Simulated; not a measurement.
# Al(111) / 3 × (3 Pd(111), 3 Al(111)) / Al(111): do interface resistances add?, part 2 of 2

Do coherent reflections add up in Al(111) / 3 × (3 Pd(111), 3 Al(111)) / Al(111)?

unnamed code; plane-wave DFT, PBE, PAW files; ballistic transport by layer matching (Landauer), zero bias; PAW set soft_1.

So far. Step 2 (With 3 films): The lead's potential steps by 7.9 meV from period to period, small in itself. The program estimates the junction's conductance to 5.1 % from the k-mesh, 1 % from the leads' distance from neutral and 5.6 % from their steps. Step 3 (With 4 films, bilayers 4): The conductance of the junction is 5.7e14 S/m², 1.6 % under the 5.8e14 S/m² of the last finished run, within the error estimates, leads' steps apart, of 5.1 and 5.7 %.

## Step 4: With 5 films, bilayers 5

The stack now holds 5 films; the k-mesh follows the cell, and the energies span -0.27 to 0.27 eV.

System of this step: Al(111) / 5 × (3 Pd(111), 3 Al(111)) / Al(111). The cell holds 36 atoms: 21 Al and 15 Pd. Its edges and angles: a = 2.862 Å, b = 2.862 Å, c = 80.185 Å, α = 90.0°, β = 90.0°, γ = 120.0°. It derives from Al and Pd. Regions: lead, 9 atoms (9 Al); films, 27 atoms (15 Pd and 12 Al). The structure is stacked along c, and the current runs across the ab planes.

Input file input.yaml:

```yaml
crystal:
  lattice:
    - [2.862347037, 0.0, 0.0]
    - [-1.4311735185, 2.4788652485, 0.0]
    - [0.0, 0.0, 80.1845774055]
  atoms:
    - { symbol: Al, position: [0.0, 0.0, 0.0145732299] }
    - { symbol: Al, position: [0.3333333333, 0.6666666667, 0.0437196898] }
    - { symbol: Al, position: [0.6666666667, 0.3333333333, 0.0728661497] }
    - { symbol: Al, position: [0.0, 0.0, 0.1020126096] }
    - { symbol: Pd, position: [0.3333333333, 0.6666666667, 0.129516651] }
    - { symbol: Pd, position: [0.6666666667, 0.3333333333, 0.1553782738] }
    - { symbol: Pd, position: [0.0, 0.0, 0.1812398966] }
    - { symbol: Al, position: [0.3333333333, 0.6666666667, 0.208743938] }
    - { symbol: Al, position: [0.6666666667, 0.3333333333, 0.2378903979] }
    - { symbol: Al, position: [0.0, 0.0, 0.2670368577] }
    - { symbol: Pd, position: [0.3333333333, 0.6666666667, 0.2945408991] }
    - { symbol: Pd, position: [0.6666666667, 0.3333333333, 0.3204025219] }
    - { symbol: Pd, position: [0.0, 0.0, 0.3462641447] }
    - { symbol: Al, position: [0.3333333333, 0.6666666667, 0.3737681861] }
    - { symbol: Al, position: [0.6666666667, 0.3333333333, 0.402914646] }
    - { symbol: Al, position: [0.0, 0.0, 0.4320611059] }
    - { symbol: Pd, position: [0.3333333333, 0.6666666667, 0.4595651472] }
    - { symbol: Pd, position: [0.6666666667, 0.3333333333, 0.4854267701] }
    - { symbol: Pd, position: [0.0, 0.0, 0.5112883929] }
    - { symbol: Al, position: [0.3333333333, 0.6666666667, 0.5387924342] }
    - { symbol: Al, position: [0.6666666667, 0.3333333333, 0.5679388941] }
    - { symbol: Al, position: [0.0, 0.0, 0.597085354] }
    - { symbol: Pd, position: [0.3333333333, 0.6666666667, 0.6245893954] }
    - { symbol: Pd, position: [0.6666666667, 0.3333333333, 0.6504510182] }
    - { symbol: Pd, position: [0.0, 0.0, 0.676312641] }
    - { symbol: Al, position: [0.3333333333, 0.6666666667, 0.7038166824] }
    - { symbol: Al, position: [0.6666666667, 0.3333333333, 0.7329631423] }
    - { symbol: Al, position: [0.0, 0.0, 0.7621096021] }
    - { symbol: Pd, position: [0.3333333333, 0.6666666667, 0.7896136435] }
    - { symbol: Pd, position: [0.6666666667, 0.3333333333, 0.8154752663] }
    - { symbol: Pd, position: [0.0, 0.0, 0.8413368891] }
    - { symbol: Al, position: [0.3333333333, 0.6666666667, 0.8688409305] }
    - { symbol: Al, position: [0.6666666667, 0.3333333333, 0.8979873904] }
    - { symbol: Al, position: [0.0, 0.0, 0.9271338503] }
    - { symbol: Al, position: [0.3333333333, 0.6666666667, 0.9562803102] }
    - { symbol: Al, position: [0.6666666667, 0.3333333333, 0.9854267701] }
kpoints:
  mp_grid: { grid: [15, 15, 1] }
hamiltonian:
  xc: pbe
  pseudopotentials: { kind: paw, paw: { folder: soft_1 } }
scf:
  occupations: { method: fermi_dirac, width: 0.1 }
output:
  transmission:
    leads: [[0, 1]]
    kmesh: [30, 30]
    e_range: [-0.27, 0.27]
    de: 0.036
  write_potential: true
  write_density: true
  volumetric_format: npy
```

The run is started by

```console
dft run input.yaml --threads 4 --pin off --max-ram 8192MiB --backend cpu --events-out ev --progress --plain --runs-dir out
```

Numbers of over 12 decimals in the logs are rounded to 6 here.

What it wrote:

```text
[...]
Crystal: 36 atoms, lattice volume = 568.939 Å³
Basis set: ecut = 420 eV, 11163 PW (Γ)
Bands: 203, of which v1, the nominal top of the filled ones, is band 167 counted from 1 (166 counted from 0)
Symmetry: 12 space group operations
[...]
k-points: 27 of 225
[...]
--- Transmission ---
  basis      : 61 plane waves across, 111 finite elements along
  points     : 91, standing for a mesh of 30 x 30
[...]
filled         : 19.5 meV over the level at which it is neutral
    channels       : 1.354444e0 a spin
[...]
slowest decay  : 0.0624 /Å at (0.3000, 0.3000)
  junction   : crystal 0 to crystal 0, -0.70 to 77.15 Å
    transmission   : 5.176328e-1 a spin
[...]
resistance     : 1.0923e-3 Ω µm² beyond half of each lead's own
[key lines of the parts left out:]
SCF converged after 12 iterations
Free energy (F): -115887.317119 eV
Fermi energy:    12.487929 eV
```

The job ended after 3.1 min (4 threads of AMD EPYC 7B13 (Zen 3), shared host; peak memory 3.6 GiB).

This step gave:

| Item | Value |
| --- | --- |
| free energy | -115887.3171 eV |
| energy at zero smearing | -115886.9389 eV |
| Fermi energy | 12.49 eV |
| step of the lead's potential | 7.8 meV |
| estimated errors of the lead's conductance | 0, 3.8, 0.3 % (band edges, k-mesh, distance from neutral) |
| conductance of the junction | 5.65e14 S/m² |
| junction conductance per cell | 0.5176 G₀ |
| estimated errors of the junction's conductance | 0.9, 0.1, 5.7, 8.4, 1 % (energy step, band edges, k-mesh, leads' steps, distance from neutral) |
| area resistance that the stack adds (contact term taken off, spin by spin) | 1.092 fΩ m² |

Per spin. Table of transmission, zone mean by energy, zero at the Fermi level:

```tsv
energy (eV)	transmission, zone mean
-0.270	0.508
-0.234	0.563
-0.198	0.522
-0.162	0.517
-0.126	0.535
-0.090	0.545
-0.054	0.552
-0.018	0.518
0.018	0.518
0.054	0.489
0.090	0.481
0.126	0.468
0.162	0.482
0.198	0.512
0.234	0.531
0.270	0.544
```

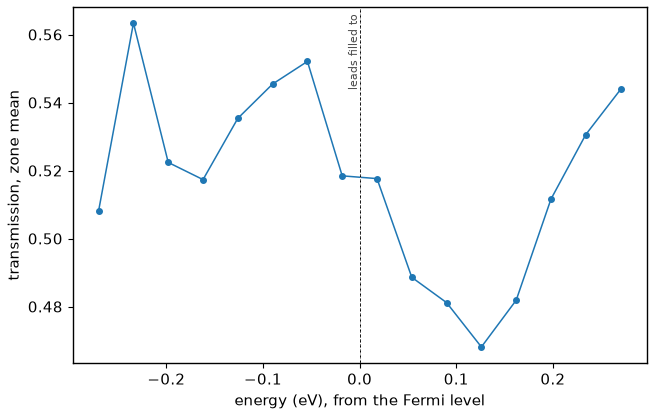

Transmission, zone mean against energy.

The conductance of the junction is 5.7e14 S/m², 1.2 % under the 5.7e14 S/m² of the last finished run, within the error estimates, leads' steps apart, of 5.7 and 5.7 %.

## Step 5: The ladder

Times are for 4 threads of AMD EPYC 7B13 (Zen 3), shared host. The runs compared:

```tsv
no.	bilayers	area resistance that the stack adds (contact term taken off, spin by spin) (fΩ m²)	conductance of the junction (S/m²)	time	memory (GiB)
1	3	1.044	5.81e14	2.6 min	1.7
2	4	1.071	5.72e14	2.2 min	2.5
3	5	1.092	5.65e14	3.1 min	3.6
```

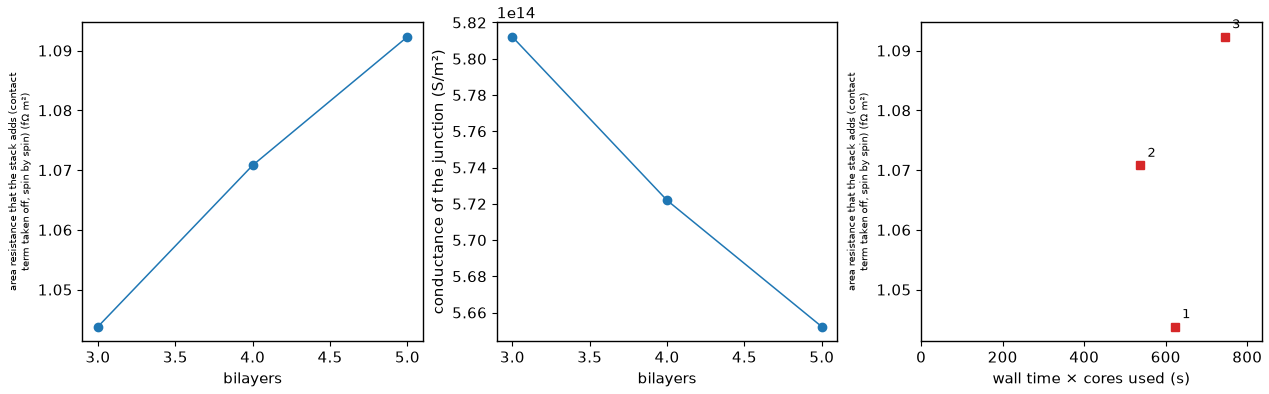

The series as plots; the last panel sets the first result against cost, with the runs numbered as in the table.

## Step 6: With 4 films

This step: plane-wave DFT, PBE, PAW files; ballistic transport by layer matching (Landauer), zero bias; changed: output.transmission.bias = [0.5], scf.max_iter = 60.

System of this step: Al(111) / 4 × (3 Pd(111), 3 Al(111)) / Al(111). The cell holds 30 atoms: 18 Al and 12 Pd. Cell: a = 2.862 Å, b = 2.862 Å, c = 66.952 Å, α = 90.0°, β = 90.0°, γ = 120.0°. It derives from Al and Pd. Regions: lead, 9 atoms (9 Al); films, 21 atoms (12 Pd and 9 Al). The structure is stacked along c, and the current runs across the ab planes.

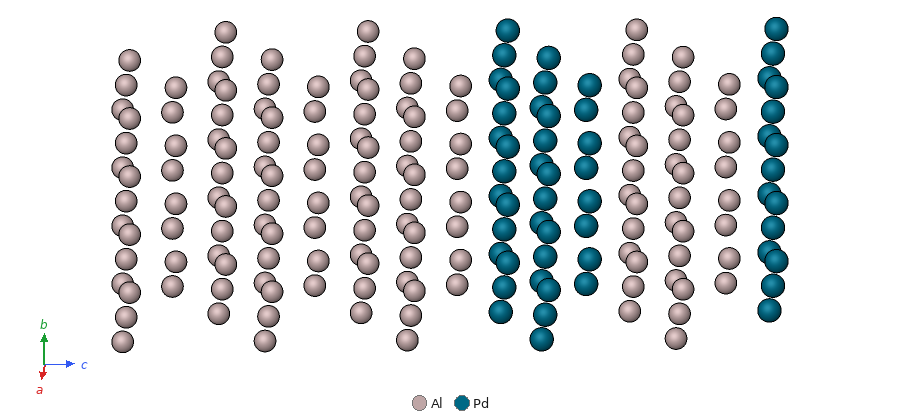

The cell of this step (aluminium light grey, palladium blue). Drawn is a stretch of 32 Å of the 67 Å that the cell measures along c, seen along the normal of the bc plane, with neighbouring cells across it.

Input file input.yaml:

```yaml
crystal:
  lattice:
    - [2.862347037, 0.0, 0.0]
    - [-1.4311735185, 2.4788652485, 0.0]
    - [0.0, 0.0, 66.9521778074]
  atoms:
    - { symbol: Al, position: [0.0, 0.0, 0.0174534768] }
    - { symbol: Al, position: [0.3333333333, 0.6666666667, 0.0523604305] }
    - { symbol: Al, position: [0.6666666667, 0.3333333333, 0.0872673842] }
    - { symbol: Al, position: [0.0, 0.0, 0.1221743379] }
    - { symbol: Pd, position: [0.3333333333, 0.6666666667, 0.1551142661] }
    - { symbol: Pd, position: [0.6666666667, 0.3333333333, 0.1860871689] }
    - { symbol: Pd, position: [0.0, 0.0, 0.2170600718] }
    - { symbol: Al, position: [0.3333333333, 0.6666666667, 0.25] }
    - { symbol: Al, position: [0.6666666667, 0.3333333333, 0.2849069537] }
    - { symbol: Al, position: [0.0, 0.0, 0.3198139074] }
    - { symbol: Pd, position: [0.3333333333, 0.6666666667, 0.3527538356] }
    - { symbol: Pd, position: [0.6666666667, 0.3333333333, 0.3837267384] }
    - { symbol: Pd, position: [0.0, 0.0, 0.4146996412] }
    - { symbol: Al, position: [0.3333333333, 0.6666666667, 0.4476395695] }
    - { symbol: Al, position: [0.6666666667, 0.3333333333, 0.4825465232] }
    - { symbol: Al, position: [0.0, 0.0, 0.5174534768] }
    - { symbol: Pd, position: [0.3333333333, 0.6666666667, 0.5503934051] }
    - { symbol: Pd, position: [0.6666666667, 0.3333333333, 0.5813663079] }
    - { symbol: Pd, position: [0.0, 0.0, 0.6123392107] }
    - { symbol: Al, position: [0.3333333333, 0.6666666667, 0.645279139] }
    - { symbol: Al, position: [0.6666666667, 0.3333333333, 0.6801860926] }
    - { symbol: Al, position: [0.0, 0.0, 0.7150930463] }
    - { symbol: Pd, position: [0.3333333333, 0.6666666667, 0.7480329746] }
    - { symbol: Pd, position: [0.6666666667, 0.3333333333, 0.7790058774] }
    - { symbol: Pd, position: [0.0, 0.0, 0.8099787802] }
    - { symbol: Al, position: [0.3333333333, 0.6666666667, 0.8429187085] }
    - { symbol: Al, position: [0.6666666667, 0.3333333333, 0.8778256621] }
    - { symbol: Al, position: [0.0, 0.0, 0.9127326158] }
    - { symbol: Al, position: [0.3333333333, 0.6666666667, 0.9476395695] }
    - { symbol: Al, position: [0.6666666667, 0.3333333333, 0.9825465232] }
kpoints:
  mp_grid: { grid: [15, 15, 1] }
hamiltonian:
  xc: pbe
  pseudopotentials: { kind: paw, paw: { folder: soft_1 } }
scf:
  occupations: { method: fermi_dirac, width: 0.1 }
  max_iter: 60
output:
  transmission:
    leads: [[0, 1]]
    kmesh: [30, 30]
    e_range: [-0.27, 0.27]
    de: 0.036
    bias: [0.5]
  write_potential: true
  write_density: true
  volumetric_format: npy
```

What it wrote:

```text
Error: YAML parse error: error: line 51 column 5: unknown field `bias`, expected one of leads, temperature, e_range, de, kmesh, mesh_tolerance, kpoints, reduced_basis
  --> <input>:51:5
   |
49 |     e_range: [-0.27, 0.27]
50 |     de: 0.036
51 |     bias: [0.5]
   |     ^ unknown field `bias`, expected one of leads, temperature, e_range, de, kmesh, mesh_tolerance, kpoints, reduced_basis
52 |   write_potential: true
53 |   write_density: true
   |
```

Wall time 0.03 s (4 threads); peak memory 0.03 GiB.

The input was rejected at the start.

The program's message: “Error: YAML parse error: error: line 51 column 5: unknown field `bias`, expected one of leads, temperature, e_range, de, kmesh, mesh_tolerance, kpoints, reduced_basis”

The change that led to it: output.transmission.bias = [0.5].

## Step 7: Results

| Property | Result |
| --- | --- |
| area resistance, 3 films | 1.04 fΩ m² |
| area resistance, 4 films | 1.07 fΩ m² |
| area resistance, 5 films | 1.09 fΩ m² |

**Reading.** The stack adds 1.0 fΩ m² with 3 films and 1.1 fΩ m² with 5. From 4 films on no step exceeds the two runs' error estimates together, so further interfaces add little that these runs resolve. Atoms sit on ideal sites and aren't relaxed. Pd(111) is stretched by 4.1 % in plane to fit Al(111), at its own atomic volume.

[Logs are printed without paths, hosts, clocks, repeated set-up lines and the standing remarks that a program may print on its own settings, such as how far it seeks lower states.]

[Hosts, paths, dates, database ids (printed as entryN), source tags and the programs' standing remarks are cut or masked in the printed files.]
